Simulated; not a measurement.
# Scatterers in a linear Ni chain, part 2 of 7

Which defect blocks the current most, and in which spin?

DFT PBE, plane waves, PAW; relaxation of a chain's period (the session's first sound run).

So far, absolute moment (μB): step 2 (relaxation of atoms and period) 1.19.

**3. The wire at its relaxed period**

This step: DFT PBE, plane waves, PAW; channels and complex bands of a perfect chain.

At the relaxed period the Bloch states of the perfect chain are found at each energy: those that move forward count the open channels, and those that decay describe how a disturbance dies away inside the wire itself. An energy step of 0.035 eV is under the 0.039 eV that the program asks for its thermal average at 300 K.

File input.yaml:

```yaml
crystal:
  lattice:
    - [7.5, 0.0, 0.0]
    - [0.0, 7.5, 0.0]
    - [0.0, 0.0, 2.1798291847]
  atoms:
    - { symbol: Ni, position: [0.5, 0.5, 0.0], spin: 1.11 }
magnetization:
  spin_polarized: true
kpoints:
  mp_grid: { grid: [1, 1, 37] }
scf:
  occupations: { method: fermi_dirac, width: 0.05 }
hamiltonian:
  xc: pbe
output:
  transmission:
    e_range: [-2, 2]
    de: 0.035
    kmesh: [1, 1]
    reduced_basis: true
    leads: [[0, 0]]
```

The run is started by

```
$ dft run input.yaml --threads 4 --pin off --max-ram 8192MiB --backend cpu --events-out ev --progress --plain --runs-dir out
```

Numbers of over 12 decimals in the logs are rounded to 6 here.

The program printed:

```text
[...]
Crystal: 1 atoms, lattice volume = 122.615 Å³
Basis set: ecut = 420 eV, 2431 PW (Γ)
Bands: 14, of which v1, the nominal top of the filled ones, is band 9 counted from 1 (8 counted from 0)
Symmetry: 16 space group operations
[...]
k-points: 19 of 37
[...]
Starting moments: Σ|m| = 1.11 μB on 1 of 1 site
[...]
SCF iter   1: F=—  HF=-5835.723274 eV  |F-HF|=—  |Δ(HF+E_count)|=         —  Δρ=2.83e-2 (↑2.83e-2 ↓1.18e-2)  dr2=1.44e0  dr2_m=1.31e-1  M=1.263 μB ∫|m|=1.277 μB  β_m=0.30  ethr=3.10e-3  ⟨swp⟩=5.3  Hψ=3116  notcnv=0
[...]
SCF iter  26: F=-5836.959328 eV  HF=-5836.959328 eV  |F-HF|=1.17e-8  |Δ(HF+E_count)|=   8.17e-9  Δρ=3.30e-6 (↑1.37e-6 ↓3.30e-6)  dr2=1.62e-8  dr2_m=1.86e-9  M=1.139 μB ∫|m|=1.182 μB  ethr=5.56e-10  ⟨swp⟩=3.1  Hψ=1849  notcnv=0
SCF 1 converged in 26 iterations: F = -5836.959328 eV  dr2 = 1.62e-8
[...]
transmission: 6 of 36 steps passed
transmission: 9 of 36 steps passed
[...]
transmission: 36 of 36 steps passed
Symmetry: 8 space group operations
[...]
SCF iter   4: F=-5836.959327 eV  HF=-5836.959327 eV  |F-HF|=3.15e-10  |Δ(HF+E_count)|=   4.97e-7  Δρ=3.06e-6 (↑1.29e-6 ↓3.06e-6)  dr2=1.56e-9  dr2_m=4.51e-9  M=1.139 μB ∫|m|=1.182 μB  ethr=5.56e-10  ⟨swp⟩=1.8  Hψ=1324  notcnv=0
an SCF along what the orbitals of the run's state read of its open shells (or to have them read: on a GPU, or by another smearing), with 8 of the crystal's symmetry operations given up, reached no lower state that the run goes on to. This is no proof of a minimum
[...]
SCF iter   3: F=—  HF=-5836.959326 eV  |F-HF|=—  |Δ(HF+E_count)|=   2.90e-6  Δρ=1.31e-4 (↑8.62e-5 ↓1.31e-4)  dr2=2.88e-5  dr2_m=1.03e-6  M=1.139 μB ∫|m|=1.181 μB  ethr=1.79e-6  ⟨swp⟩=1.0  Hψ=1489  notcnv=0
[...]
SCF converged after 26 iterations
Magnetization: 1.1391 μB (9.5695 up, 8.4305 down)
Absolute magnetization: 1.1823 μB (∫|ρ↑−ρ↓|, with the PAW one-centre terms)
[...]
Per-site moments (μB) at R_I (Å): [(1.100079, 0.899180)]
Free energy (F): -5836.959328 eV
[...]
Internal energy: -5836.938425 eV  (E = F + TS)
E sigma→0 (E₀):  -5836.948876 eV
Entropy (-TS):   -0.020903 eV (-20.903 meV/atom)
Fermi energy:    -2.848317 eV
[...]
--- Band table (eV; the first three rows and the last of 38) ---
  k-point 0 ↑: bands = [... 5 lower, -4.7019, -4.6264, -4.2699, -3.5336, -3.5336, -0.2914, -0.2914, 1.5805, ... 1 higher]
  k-point 1 ↑: bands = [... 5 lower, -4.6882, -4.6226, -4.2659, -3.5607, -3.5607, -0.2535, -0.2535, 1.6027, ... 1 higher]
  k-point 2 ↑: bands = [... 5 lower, -4.6471, -4.6114, -4.2540, -3.6384, -3.6384, -0.1430, -0.1430, 1.6693, ... 1 higher]
  k-point 18 ↓: bands = [... 5 lower, -4.7341, -3.0210, -2.6918, -2.4120, 1.3949, 5.3384, 7.5552, 7.5552, ... 1 higher]
--- Transmission ---
  basis      : 497 plane waves across, 3 finite elements along
  points     : 1, standing for a mesh of 1 x 1
  filling    : by the input's occupations and mesh, since the crystals that have channels conduct as metals do. If one of these is a semiconductor, that mesh has misplaced its level
  energies   : 115 from -2.000000 to 1.990000 eV about the Fermi level, 0.035000 eV apart; the leads are filled to 0.000000 eV, and channels, transmission and decay are at -0.005000 eV
  crystal 0  : Ni1, at the sites [0, 0], period 2.1798 Å: whole cells are its period
    offset         : up to 0.0000 Å between an atom of the period and one for which it stands
    filled         : 0.7 meV over the level at which it is neutral
    channels       : 1.000000e0 up, 5.000000e0 down
    conductance    : 4.1317e14 S/m² at 300 K; may be off by some 0.0 % by where its bands' edges are placed, 0.0 % from the distance to neutral
```

Wall time 26 s (4 threads of Arm Neoverse V1, shared host); peak memory 0.47 GiB.

Reading the cycles: dr2 is the Hartree energy of the density residual (eV), the measure of convergence; HF is the Harris–Foulkes estimate of the energy, which meets the free energy F at convergence.

Numbers from this step:

```
energy at zero smearing                                   : -5836.9489 eV
total moment                                              : 1.139 μB
absolute moment                                           : 1.182 μB
channels at the energy nearest the Fermi level, spin up   : 1
channels at the energy nearest the Fermi level, spin down : 5
conductance of the lead as this run defines it            : 3.000 G₀
band gap                                                  : 0 eV
```

The open channels of the lead by energy, zero at the Fermi level:

```csv
energy (eV),spin up,spin down
-2.000,3,1
-1.790,4,3
-1.615,5,3
-1.405,6,3
-1.195,5,4
-0.985,5,4
-0.810,4,4
-0.600,1,5
-0.390,1,6
-0.215,1,6
-0.005,1,5
0.205,1,4
0.415,1,4
0.590,1,3
0.800,1,1
1.010,1,1
1.185,1,1
1.395,1,1
1.605,1,1
1.815,1,1
```

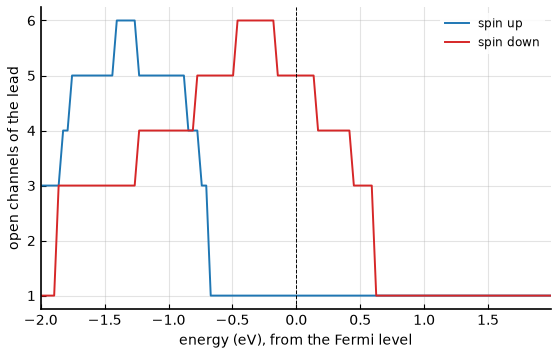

Open channels of the lead, plotted against energy.

Spin up; the slowest values at each energy, most degenerate partners merged, listed up to 1.5 1/Å. Table of Im kz of the slowest decaying states by energy, zero at the Fermi level:

```csv
energy (eV),decay 1 (Å⁻¹),decay 2 (Å⁻¹),decay 3 (Å⁻¹),decay 4 (Å⁻¹)
-2.000,0.255,0.561,0.822,1.32
-1.510,0.357,1.28,1.28,1.44
-0.985,0.604,1.22,1.23,1.38
-0.495,0.197,0.307,0.684,0.928
-0.005,0.334,0.507,0.958,1.11
0.485,0.386,0.635,1.04,1.12
1.010,0.391,0.737,0.971,1.09
1.500,0.358,0.813,0.898,1.06
```

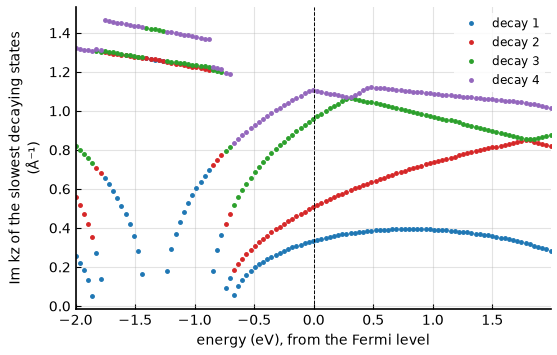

Im kz of the slowest decaying states against energy.

Spin down; the slowest values at each energy, most degenerate partners merged, listed up to 1.5 1/Å. Im kz of the slowest decaying states against energy, zero at the Fermi level:

```csv
energy (eV),decay 1 (Å⁻¹),decay 2 (Å⁻¹),decay 3 (Å⁻¹),decay 4 (Å⁻¹)
-2.000,0.233,0.579,1.05,1.13
-1.510,0.354,0.868,0.988,1.26
-0.985,0.507,0.750,1.21,1.23
-0.495,0.190,1.16,1.17,1.34
-0.005,0.461,1.11,1.12,1.28
0.485,0.123,0.616,0.835,1.05
1.010,0.221,0.433,0.913,0.979
1.500,0.270,0.574,0.906,0.996
```

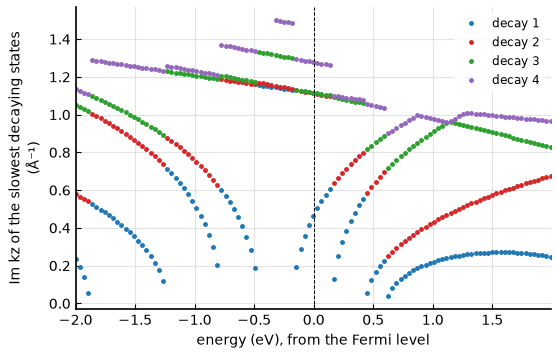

Im kz of the slowest decaying states against energy.

By hand: the program gives 4.1317 × 10^14 S/m² over the cell's cross-section of 56.25 Å² = 5.625 × 10^-19 m², so one cell conducts 2.324 × 10^-4 S. Divided by G0 = 2e²/h = 7.748 × 10^-5 S this is 3.00 G0, a resistance of 4.30 kΩ.

At the computed energy nearest the Fermi level there are 1 spin-up and 5 spin-down channels, and the thermal average gives 3.00 G₀.

[end of part 2 of 7]

[Logs are printed without paths, hosts, clocks, repeated set-up lines and the standing remarks that a program may print on its own settings, such as how far it seeks lower states.]

[Hosts, paths, dates, database ids (printed as entryN), source tags and the programs' standing remarks are cut or masked in the printed files.]
